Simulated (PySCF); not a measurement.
# NaSb⁺: basis, grid and Hamiltonian, part 4 of 4

PySCF 2.14.0; each run moves one setting of the base script, with the edits that it forces. The steps go on from the part before.

## Step 6: Cartesian functions on

Variant 4 changes Cartesian functions: off → on.

Input file input.py:

```python
from pyscf import gto, scf
from pyscf.geomopt.geometric_solver import optimize

mol = gto.M(
    atom='Na 0 0 0; Sb 0 0 2.888',
    basis='crenbl',
    ecp={'Na': 'crenbl', 'Sb': 'crenbl'},
    charge=1,
    spin=1,
    cart=True,
    verbose=4,
)
mf = scf.UHF(mol)
mf.kernel()
mol_eq = optimize(mf, maxsteps=30)
print('optimised geometry (angstrom)')
print(mol_eq.tostring('raw'))
print('orbital energies (hartree):', [e[max(0, n-3):n+3].round(4) for e, n in zip(mf.mo_energy, mol.nelec)])
```

Started as:

```sh
$ OMP_NUM_THREADS=1 python input.py
```

What it wrote:

```text
[... 9 set-up lines left out, the same as in an earlier log ...]
[INPUT] Cartesian GTO integrals (6d 10f)
[... 6 set-up lines left out, the same as in an earlier log ...]
number of NR pGTOs = 54
number of NR cGTOs = 54
[... 19 set-up lines left out, the same as in an earlier log ...]
init E= -117.560460975011

[... the frontier-level lines of each cycle are left out ...]

cycle= 1 E= -127.631430981423  delta_E= -10.1  |g|= 0.92  |ddm|= 3.02
cycle= 2 E= -127.809933680861  delta_E= -0.179  |g|= 0.327  |ddm|= 1.02
cycle= 3 E= -127.831813181739  delta_E= -0.0219  |g|= 0.011  |ddm|= 0.227
cycle= 4 E= -127.831913928371  delta_E= -0.000101  |g|= 0.00277  |ddm|= 0.0457
cycle= 5 E= -127.831923627887  delta_E= -9.7e-06  |g|= 0.000677  |ddm|= 0.0147
cycle= 6 E= -127.83192446868  delta_E= -8.41e-07  |g|= 0.000304  |ddm|= 0.00321
cycle= 7 E= -127.831924756543  delta_E= -2.88e-07  |g|= 0.000144  |ddm|= 0.00252
cycle= 8 E= -127.831924848088  delta_E= -9.15e-08  |g|= 4.72e-05  |ddm|= 0.00176
cycle= 9 E= -127.831924856987  delta_E= -8.9e-09  |g|= 1.24e-05  |ddm|= 0.000503
cycle= 10 E= -127.831924857527  delta_E= -5.41e-10  |g|= 2.16e-06  |ddm|= 9.54e-05
Extra cycle  E= -127.831924857538  delta_E= -1.05e-11  |g|= 1.04e-06  |ddm|= 1.57e-05
converged SCF energy = -127.831924857538  <S^2> = 0.75674544  2S+1 = 2.0067341
Create scanner for <class 'pyscf.grad.uhf.Gradients'>
Create scanner for <class 'pyscf.scf.uhf.UHF'>
input.py

Current date and time:

#|     Arguments passed to driver run_optimizer():      |#
logIni                    <dir>
maxiter                   30
----------------------------------------------------------
Custom engine selected.
Bonds will be generated from interatomic distances less than 1.20 times sum of covalent radii
Creating artificial bond to isolated atom: 1-2
Creating artificial bond to isolated atom: 2-1
6 internal coordinates being used (instead of 6 Cartesians)
Internal coordinate system (atoms numbered from 1):
Distance 1-2
Translation-X 1-2
Translation-Y 1-2
Translation-Z 1-2
Rotation-A 1-2
Rotation-B 1-2
Rotation-C 1-2
> ===== Optimization Info: ====
> Job type: Energy minimization
> Maximum number of optimization cycles: 30
> Initial / maximum trust radius (Angstrom): 0.100 / 0.300
> Convergence Criteria:
> Will converge when all 5 criteria are reached:
>  |Delta-E| < 1.00e-06
>  RMS-Grad  < 3.00e-04
>  Max-Grad  < 4.50e-04
>  RMS-Disp  < 1.20e-03
>  Max-Disp  < 1.80e-03
> === End Optimization Info ===

Geometry optimization cycle 1
Cartesian coordinates (Angstrom)
 Atom        New coordinates             dX        dY        dZ
  Na   0.000000   0.000000   0.000000    0.000000  0.000000  0.000000
  Sb   0.000000   0.000000   2.888000    0.000000  0.000000  0.000000

WARN: Mole.unit (angstrom) is changed to Bohr

New geometry
   1 Na     0.000000000000   0.000000000000   0.000000000000 AA    0.000000000000   0.000000000000   0.000000000000 Bohr
   2 Sb     0.000000000000   0.000000000000   2.888000000000 AA    0.000000000000   0.000000000000   5.457529047744 Bohr

******** <class 'pyscf.scf.hf.UHF_Scanner'> ********
method = UHF_Scanner
initial guess = minao
damping factor = 0
level_shift factor = 0
DIIS = <class 'pyscf.scf.diis.CDIIS'>
diis_start_cycle = 1
diis_space = 8
diis_damp = 0
SCF conv_tol = 1e-09
SCF conv_tol_grad = None
SCF max_cycles = 50
direct_scf = True
direct_scf_tol = 1e-13
number electrons alpha = 12  beta = 11
Set gradient conv threshold to 3.16228e-05
init E= -127.831924857538
cycle= 1 E= -127.831924857541  delta_E= -2.79e-12  |g|= 5.69e-07  |ddm|= 4.53e-06
Extra cycle  E= -127.831924857542  delta_E= -1.08e-12  |g|= 3.37e-07  |ddm|= 2.01e-06
converged SCF energy = -127.831924857542  <S^2> = 0.75674565  2S+1 = 2.0067343

******** <class 'pyscf.grad.rhf.Gradients_Scanner'> for <class 'pyscf.scf.hf.UHF_Scanner'> ********
unit = Eh/Bohr
--------------- UHF_Scanner gradients ---------------
         x                y                z
0 Na     0.0000000000     0.0000000000     0.0184738699
1 Sb    -0.0000000000    -0.0000000000    -0.0184738699
----------------------------------------------
cycle 1: E = -127.831924858  dE = -127.832  norm(grad) = 0.026126
Step    0 : Gradient = 1.847e-02/1.847e-02 (rms/max) Energy = -127.8319248575
Hessian Eigenvalues: 5.00000e-02 5.00000e-02 5.00000e-02 ... 5.00000e-02 5.00000e-02 1.00000e-01

Geometry optimization cycle 2
Cartesian coordinates (Angstrom)
 Atom        New coordinates             dX        dY        dZ
  Na  -0.000000  -0.000000  -0.048880   -0.000000 -0.000000 -0.048880
  Sb   0.000000   0.000000   2.936880    0.000000  0.000000  0.048880
New geometry
   1 Na    -0.000000000000  -0.000000000000  -0.048879754624 AA   -0.000000000000  -0.000000000000  -0.092369349276 Bohr
   2 Sb     0.000000000000   0.000000000000   2.936879754623 AA    0.000000000000   0.000000000000   5.549898397017 Bohr

******** <class 'pyscf.scf.hf.UHF_Scanner'> ********
method = UHF_Scanner
initial guess = minao
damping factor = 0
level_shift factor = 0
DIIS = <class 'pyscf.scf.diis.CDIIS'>
diis_start_cycle = 1
diis_space = 8
diis_damp = 0
SCF conv_tol = 1e-09
SCF conv_tol_grad = None
SCF max_cycles = 50
direct_scf = True
direct_scf_tol = 1e-13
number electrons alpha = 12  beta = 11
Set gradient conv threshold to 3.16228e-05
init E= -127.831203776959
cycle= 1 E= -127.834665671827  delta_E= -0.00346  |g|= 0.00275  |ddm|= 0.164
cycle= 2 E= -127.834671086645  delta_E= -5.41e-06  |g|= 0.000891  |ddm|= 0.0314
cycle= 3 E= -127.834671598532  delta_E= -5.12e-07  |g|= 0.000271  |ddm|= 0.00548
cycle= 4 E= -127.83467172331  delta_E= -1.25e-07  |g|= 7.31e-05  |ddm|= 0.00239
cycle= 5 E= -127.834671739871  delta_E= -1.66e-08  |g|= 3.16e-05  |ddm|= 0.000646
cycle= 6 E= -127.834671743549  delta_E= -3.68e-09  |g|= 1.44e-05  |ddm|= 0.000316
cycle= 7 E= -127.834671744483  delta_E= -9.34e-10  |g|= 5.22e-06  |ddm|= 0.000163
Extra cycle  E= -127.83467174456  delta_E= -7.77e-11  |g|= 3.28e-06  |ddm|= 3.31e-05
converged SCF energy = -127.83467174456  <S^2> = 0.75686968  2S+1 = 2.0068579

******** <class 'pyscf.grad.rhf.Gradients_Scanner'> for <class 'pyscf.scf.hf.UHF_Scanner'> ********
unit = Eh/Bohr
--------------- UHF_Scanner gradients ---------------
         x                y                z
0 Na    -0.0000000000     0.0000000000     0.0115753691
1 Sb     0.0000000000    -0.0000000000    -0.0115753691
----------------------------------------------
cycle 2: E = -127.834671745  dE = -0.00274689  norm(grad) = 0.01637
Step    1 : Displace = 4.888e-02/4.888e-02 (rms/max) Trust = 1.000e-01 (=) Grad = 1.158e-02/1.158e-02 (rms/max) E (change) = -127.8346717446 (-2.747e-03) Quality = 1.610
Hessian Eigenvalues: 3.73419e-02 5.00000e-02 5.00000e-02 ... 5.00000e-02 5.00000e-02 5.00000e-02

Geometry optimization cycle 3
Cartesian coordinates (Angstrom)
 Atom        New coordinates             dX        dY        dZ
  Na   0.000000  -0.000000  -0.130898    0.000000 -0.000000 -0.082018
  Sb  -0.000000   0.000000   3.018898   -0.000000  0.000000  0.082018
New geometry
   1 Na     0.000000000000  -0.000000000000  -0.130897749802 AA    0.000000000000  -0.000000000000  -0.247360897448 Bohr
   2 Sb    -0.000000000000   0.000000000000   3.018897749798 AA   -0.000000000000   0.000000000000   5.704889945184 Bohr

******** <class 'pyscf.scf.hf.UHF_Scanner'> ********
method = UHF_Scanner
initial guess = minao
damping factor = 0
level_shift factor = 0
DIIS = <class 'pyscf.scf.diis.CDIIS'>
diis_start_cycle = 1
diis_space = 8
diis_damp = 0
SCF conv_tol = 1e-09
SCF conv_tol_grad = None
SCF max_cycles = 50
direct_scf = True
direct_scf_tol = 1e-13
number electrons alpha = 12  beta = 11
Set gradient conv threshold to 3.16228e-05
init E= -127.830730786722
cycle= 1 E= -127.836899071129  delta_E= -0.00617  |g|= 0.0039  |ddm|= 0.271
cycle= 2 E= -127.836911106773  delta_E= -1.2e-05  |g|= 0.00127  |ddm|= 0.0502
cycle= 3 E= -127.836912120109  delta_E= -1.01e-06  |g|= 0.000377  |ddm|= 0.00828
cycle= 4 E= -127.836912365155  delta_E= -2.45e-07  |g|= 0.000112  |ddm|= 0.00348
cycle= 5 E= -127.83691240482  delta_E= -3.97e-08  |g|= 5.44e-05  |ddm|= 0.000895
cycle= 6 E= -127.836912416918  delta_E= -1.21e-08  |g|= 2.54e-05  |ddm|= 0.000592
cycle= 7 E= -127.836912420153  delta_E= -3.24e-09  |g|= 8.86e-06  |ddm|= 0.000357
cycle= 8 E= -127.836912420546  delta_E= -3.93e-10  |g|= 1.41e-06  |ddm|= 0.000154
Extra cycle  E= -127.83691242055  delta_E= -4.01e-12  |g|= 6.95e-07  |ddm|= 6.12e-06
converged SCF energy = -127.83691242055  <S^2> = 0.75711404  2S+1 = 2.0071014

******** <class 'pyscf.grad.rhf.Gradients_Scanner'> for <class 'pyscf.scf.hf.UHF_Scanner'> ********
unit = Eh/Bohr
--------------- UHF_Scanner gradients ---------------
         x                y                z
0 Na    -0.0000000000     0.0000000000     0.0035015340
1 Sb     0.0000000000    -0.0000000000    -0.0035015340
----------------------------------------------
cycle 3: E = -127.836912421  dE = -0.00224068  norm(grad) = 0.00495192
Step    2 : Displace = 8.202e-02/8.202e-02 (rms/max) Trust = 1.414e-01 (+) Grad = 3.502e-03/3.502e-03 (rms/max) E (change) = -127.8369124206 (-2.241e-03) Quality = 1.249
Hessian Eigenvalues: 2.60460e-02 5.00000e-02 5.00000e-02 ... 5.00000e-02 5.00000e-02 5.00000e-02

Geometry optimization cycle 4
Cartesian coordinates (Angstrom)
 Atom        New coordinates             dX        dY        dZ
  Na   0.000000  -0.000000  -0.166468    0.000000 -0.000000 -0.035570
  Sb  -0.000000   0.000000   3.054468   -0.000000  0.000000  0.035570
New geometry
   1 Na     0.000000000000  -0.000000000000  -0.166468057441 AA    0.000000000000  -0.000000000000  -0.314579037053 Bohr
   2 Sb    -0.000000000000   0.000000000000   3.054468057438 AA   -0.000000000000   0.000000000000   5.772108084789 Bohr

******** <class 'pyscf.scf.hf.UHF_Scanner'> ********
method = UHF_Scanner
initial guess = minao
damping factor = 0
level_shift factor = 0
DIIS = <class 'pyscf.scf.diis.CDIIS'>
diis_start_cycle = 1
diis_space = 8
diis_damp = 0
SCF conv_tol = 1e-09
SCF conv_tol_grad = None
SCF max_cycles = 50
direct_scf = True
direct_scf_tol = 1e-13
number electrons alpha = 12  beta = 11
Set gradient conv threshold to 3.16228e-05
init E= -127.833872076407
cycle= 1 E= -127.837208221952  delta_E= -0.00334  |g|= 0.00146  |ddm|= 0.108
cycle= 2 E= -127.837210113365  delta_E= -1.89e-06  |g|= 0.000462  |ddm|= 0.0194
cycle= 3 E= -127.837210250234  delta_E= -1.37e-07  |g|= 0.000136  |ddm|= 0.00315
cycle= 4 E= -127.837210280311  delta_E= -3.01e-08  |g|= 4.27e-05  |ddm|= 0.00119
cycle= 5 E= -127.837210286099  delta_E= -5.79e-09  |g|= 2.23e-05  |ddm|= 0.000304
cycle= 6 E= -127.837210288242  delta_E= -2.14e-09  |g|= 1.08e-05  |ddm|= 0.000245
cycle= 7 E= -127.837210288863  delta_E= -6.21e-10  |g|= 3.4e-06  |ddm|= 0.000171
Extra cycle  E= -127.837210288896  delta_E= -3.27e-11  |g|= 2.1e-06  |ddm|= 2.78e-05
converged SCF energy = -127.837210288896  <S^2> = 0.75722656  2S+1 = 2.0072136

******** <class 'pyscf.grad.rhf.Gradients_Scanner'> for <class 'pyscf.scf.hf.UHF_Scanner'> ********
unit = Eh/Bohr
--------------- UHF_Scanner gradients ---------------
         x                y                z
0 Na    -0.0000000000     0.0000000000     0.0010152059
1 Sb     0.0000000000    -0.0000000000    -0.0010152059
----------------------------------------------
cycle 4: E = -127.837210289  dE = -0.000297868  norm(grad) = 0.00143572
Step    3 : Displace = 3.557e-02/3.557e-02 (rms/max) Trust = 2.000e-01 (+) Grad = 1.015e-03/1.015e-03 (rms/max) E (change) = -127.8372102889 (-2.979e-04) Quality = 1.266
Hessian Eigenvalues: 1.84945e-02 5.00000e-02 5.00000e-02 ... 5.00000e-02 5.00000e-02 5.00000e-02

Geometry optimization cycle 5
Cartesian coordinates (Angstrom)
 Atom        New coordinates             dX        dY        dZ
  Na   0.000000  -0.000000  -0.180992    0.000000 -0.000000 -0.014524
  Sb  -0.000000   0.000000   3.068992   -0.000000  0.000000  0.014524
New geometry
   1 Na     0.000000000000  -0.000000000000  -0.180991959664 AA    0.000000000000  -0.000000000000  -0.342025234514 Bohr
   2 Sb    -0.000000000000   0.000000000000   3.068991959659 AA   -0.000000000000   0.000000000000   5.799554282248 Bohr

******** <class 'pyscf.scf.hf.UHF_Scanner'> ********
method = UHF_Scanner
initial guess = minao
damping factor = 0
level_shift factor = 0
DIIS = <class 'pyscf.scf.diis.CDIIS'>
diis_start_cycle = 1
diis_space = 8
diis_damp = 0
SCF conv_tol = 1e-09
SCF conv_tol_grad = None
SCF max_cycles = 50
direct_scf = True
direct_scf_tol = 1e-13
number electrons alpha = 12  beta = 11
Set gradient conv threshold to 3.16228e-05
init E= -127.835801533177
cycle= 1 E= -127.837241316009  delta_E= -0.00144  |g|= 0.000569  |ddm|= 0.0414
cycle= 2 E= -127.837241610681  delta_E= -2.95e-07  |g|= 0.000178  |ddm|= 0.00744
cycle= 3 E= -127.837241630707  delta_E= -2e-08  |g|= 5.16e-05  |ddm|= 0.00121
cycle= 4 E= -127.837241634974  delta_E= -4.27e-09  |g|= 1.66e-05  |ddm|= 0.000445
cycle= 5 E= -127.837241635859  delta_E= -8.86e-10  |g|= 8.92e-06  |ddm|= 0.000114
Extra cycle  E= -127.837241636109  delta_E= -2.49e-10  |g|= 5.95e-06  |ddm|= 6.25e-05
converged SCF energy = -127.837241636109  <S^2> = 0.75727056  2S+1 = 2.0072574

******** <class 'pyscf.grad.rhf.Gradients_Scanner'> for <class 'pyscf.scf.hf.UHF_Scanner'> ********
unit = Eh/Bohr
--------------- UHF_Scanner gradients ---------------
         x                y                z
0 Na    -0.0000000000     0.0000000000     0.0001393390
1 Sb     0.0000000000    -0.0000000000    -0.0001393390
----------------------------------------------
cycle 5: E = -127.837241636  dE = -3.13472e-05  norm(grad) = 0.000197055
Step    4 : Displace = 1.452e-02/1.452e-02 (rms/max) Trust = 2.828e-01 (+) Grad = 1.393e-04/1.393e-04 (rms/max) E (change) = -127.8372416361 (-3.135e-05) Quality = 1.125
Hessian Eigenvalues: 1.59561e-02 5.00000e-02 5.00000e-02 ... 5.00000e-02 5.00000e-02 5.00000e-02

Geometry optimization cycle 6
Cartesian coordinates (Angstrom)
 Atom        New coordinates             dX        dY        dZ
  Na   0.000000  -0.000000  -0.183303    0.000000 -0.000000 -0.002311
  Sb  -0.000000   0.000000   3.071303   -0.000000  0.000000  0.002311
New geometry
   1 Na     0.000000000000  -0.000000000000  -0.183302522554 AA    0.000000000001  -0.000000000000  -0.346391565570 Bohr
   2 Sb    -0.000000000000   0.000000000000   3.071302522550 AA   -0.000000000001   0.000000000000   5.803920613305 Bohr

******** <class 'pyscf.scf.hf.UHF_Scanner'> ********
method = UHF_Scanner
initial guess = minao
damping factor = 0
level_shift factor = 0
DIIS = <class 'pyscf.scf.diis.CDIIS'>
diis_start_cycle = 1
diis_space = 8
diis_damp = 0
SCF conv_tol = 1e-09
SCF conv_tol_grad = None
SCF max_cycles = 50
direct_scf = True
direct_scf_tol = 1e-13
number electrons alpha = 12  beta = 11
Set gradient conv threshold to 3.16228e-05
init E= -127.837007856437
cycle= 1 E= -127.837242265707  delta_E= -0.000234  |g|= 8.95e-05  |ddm|= 0.00642
cycle= 2 E= -127.837242273263  delta_E= -7.56e-09  |g|= 2.84e-05  |ddm|= 0.00116
cycle= 3 E= -127.837242273848  delta_E= -5.86e-10  |g|= 8.95e-06  |ddm|= 0.00019
Extra cycle  E= -127.837242273995  delta_E= -1.47e-10  |g|= 4.28e-06  |ddm|= 6.08e-05
converged SCF energy = -127.837242273995  <S^2> = 0.75727984  2S+1 = 2.0072666

******** <class 'pyscf.grad.rhf.Gradients_Scanner'> for <class 'pyscf.scf.hf.UHF_Scanner'> ********
unit = Eh/Bohr
--------------- UHF_Scanner gradients ---------------
         x                y                z
0 Na    -0.0000000000     0.0000000000     0.0000067527
1 Sb     0.0000000000    -0.0000000000    -0.0000067527
----------------------------------------------
cycle 6: E = -127.837242274  dE = -6.37886e-07  norm(grad) = 9.54973e-06
Step    5 : Displace = 2.311e-03/2.311e-03 (rms/max) Trust = 3.000e-01 (+) Grad = 6.753e-06/6.753e-06 (rms/max) E (change) = -127.8372422740 (-6.379e-07) Quality = 1.048
Hessian Eigenvalues: 1.51828e-02 5.00000e-02 5.00000e-02 ... 5.00000e-02 5.00000e-02 5.00000e-02

Geometry optimization cycle 7
Cartesian coordinates (Angstrom)
 Atom        New coordinates             dX        dY        dZ
  Na   0.000000  -0.000000  -0.183420    0.000000 -0.000000 -0.000118
  Sb  -0.000000   0.000000   3.071420   -0.000000  0.000000  0.000118
New geometry
   1 Na     0.000000000001  -0.000000000000  -0.183420200597 AA    0.000000000002  -0.000000000000  -0.346613944841 Bohr
   2 Sb    -0.000000000001   0.000000000000   3.071420200593 AA   -0.000000000002   0.000000000000   5.804142992577 Bohr

******** <class 'pyscf.scf.hf.UHF_Scanner'> ********
method = UHF_Scanner
initial guess = minao
damping factor = 0
level_shift factor = 0
DIIS = <class 'pyscf.scf.diis.CDIIS'>
diis_start_cycle = 1
diis_space = 8
diis_damp = 0
SCF conv_tol = 1e-09
SCF conv_tol_grad = None
SCF max_cycles = 50
direct_scf = True
direct_scf_tol = 1e-13
number electrons alpha = 12  beta = 11
Set gradient conv threshold to 3.16228e-05
init E= -127.837230291372
cycle= 1 E= -127.837242275598  delta_E= -1.2e-05  |g|= 5.7e-06  |ddm|= 0.000334
cycle= 2 E= -127.837242275648  delta_E= -5e-11  |g|= 2.51e-06  |ddm|= 6.21e-05
Extra cycle  E= -127.837242275662  delta_E= -1.39e-11  |g|= 1.41e-06  |ddm|= 1.58e-05
converged SCF energy = -127.837242275662  <S^2> = 0.75728185  2S+1 = 2.0072686

******** <class 'pyscf.grad.rhf.Gradients_Scanner'> for <class 'pyscf.scf.hf.UHF_Scanner'> ********
unit = Eh/Bohr
--------------- UHF_Scanner gradients ---------------
         x                y                z
0 Na    -0.0000000000     0.0000000000     0.0000001905
1 Sb     0.0000000000    -0.0000000000    -0.0000001905
----------------------------------------------
cycle 7: E = -127.837242276  dE = -1.66656e-09  norm(grad) = 2.69445e-07
Step    6 : Displace = 1.177e-04/1.177e-04 (rms/max) Trust = 3.000e-01 (=) Grad = 1.905e-07/1.905e-07 (rms/max) E (change) = -127.8372422757 (-1.667e-09) Quality = 1.110
Hessian Eigenvalues: 1.51828e-02 5.00000e-02 5.00000e-02 ... 5.00000e-02 5.00000e-02 5.00000e-02
Converged! =D

    #| If this code has benefited your research, please support us by citing: |#
    #| Wang, L.-P.; Song, C.C. (2016) "Geometry optimization made simple with |#
    #| translation and rotation coordinates", J. Chem, Phys. 144, 214108.     |#
    #|                                     |#
optimised geometry (angstrom)
Na          0.00000000       -0.00000000       -0.18342020
Sb         -0.00000000        0.00000000        3.07142020
orbital energies (hartree): [array([-0.8563, -0.501 , -0.4726, -0.2147, -0.138 , -0.0034]), array([-1.7326, -0.7749, -0.4524, -0.1974, -0.1525, -0.1369])]
```

Run time: 5 s. Hardware: 1 thread of Arm Neoverse V1, shared host.

Outcome: at the starting geometry E(SCF) = -127.831925 Eh (-0.0769 eV from the base), 10 cycles, ⟨S²⟩ = 0.757, optimised bond 3.255 Å in 7 steps; the optimisation lowers the energy by 0.145 eV.

Along the way:

| step | energy from step 1 (hartree) |
| --- | --- |
| 1 | 0.000000 |
| 2 | -0.002747 |
| 3 | -0.004988 |
| 4 | -0.005285 |
| 5 | -0.005317 |
| 6 | -0.005317 |
| 7 | -0.005317 |

The bond:

| bond | before (Å) | after (Å) | change (Å) |
| --- | --- | --- | --- |
| Na1–Sb2 | 2.888 | 3.255 | +0.367 |

## Step 7: All runs together

The summary covers parts 1 to 4.

| run | E(SCF) (hartree) | from base (eV) | cycles | gap, α spin (eV) | functions | after the SCF |
| --- | --- | --- | --- | --- | --- | --- |
| base | -127.829098 | 0 | 10 | 7.01 | 50 | bond 3.247 Å, -0.139 eV |
| density fitting weigend (poor choice) | -126.788986 | not comparable | 10 | 7.05 | 50 | bond 3.096 Å, -0.053 eV |
| x2c-svpall (core potential off, X2C on) | -6639.167450 | not comparable | 9 | 7.10 | 51 | bond 3.265 Å, -0.159 eV |
| lanl2dz | -5.198537 | not comparable | 9 | 6.87 | 16 | bond 3.366 Å, -0.241 eV |
| Cartesian functions on | -127.831925 | -0.0769 | 10 | 7.02 | 54 | bond 3.255 Å, -0.145 eV |

SCF columns refer to the geometry typed in the script.

Wall time on 1 thread of Arm Neoverse V1, shared host, start-up included: base 5 s; density fitting weigend (poor choice) 3.9 s; x2c-svpall (core potential off, X2C on) 33 s; lanl2dz 1.7 s; Cartesian functions on 5 s.

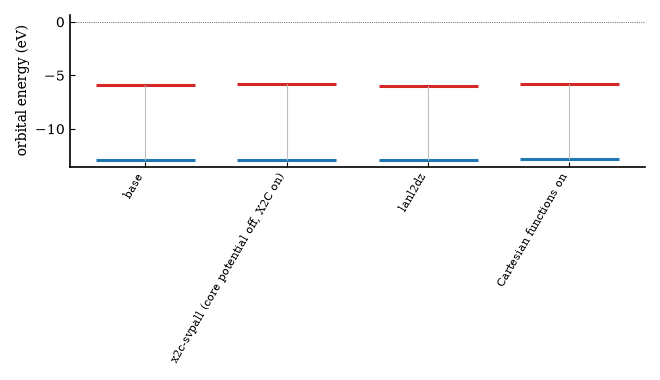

Highest filled (blue) and lowest empty (red) level of each run. Open-shell runs show the α spin alone. Unsound runs are left out.

**Reading.** The dearest run is “x2c-svpall (core potential off, X2C on)”, at 33 s against 5 s. Rows marked «poor choice» come from settings spoiled on purpose.
